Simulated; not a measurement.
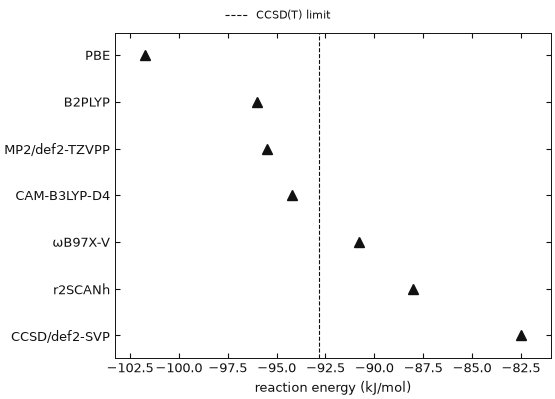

Electronic reaction energy of CH₄F₂Ge ([CH3][GeH]([F])[F]) + CF₃ (F[C](F)F) [doublet] → CH₃F₂Ge ([CH3][Ge]([F])[F]) [doublet] + CHF₃ (FC(F)F) (SMILES in brackets) at several levels (functionals in def2-TZVPP unless a basis is named), isolated molecules at PBE0-D4 triple-zeta geometries, minima by their frequencies, no zero-point or thermal terms. The line is frozen-core CCSD(T) at the basis limit (MP2 extrapolated from triple and quadruple zeta, plus CCSD(T) less MP2 in a smaller set). B2PLYP holds a correlation term that converges slowly with the basis, so part of the distance to the limit is basis error. No dispersion term is added to PBE, B2PLYP and r2SCANh. The distance of MP2/def2-TZVPP and CCSD/def2-SVP to the limit includes basis error.

> Which level comes closest to the line (CCSD(T) limit), and which misses most?

Closest CAM-B3LYP-D4 (−94.2 kJ/mol), against −92.8 kJ/mol; farthest CCSD/def2-SVP (−82.5 kJ/mol).

> What range do the values span, the line included?

From −101.7 kJ/mol (PBE) to −82.5 kJ/mol (CCSD/def2-SVP).

Note: no scalar relativity up to krypton; outer-core shells are correlated without core-valence functions, which makes the correlated values less sure.
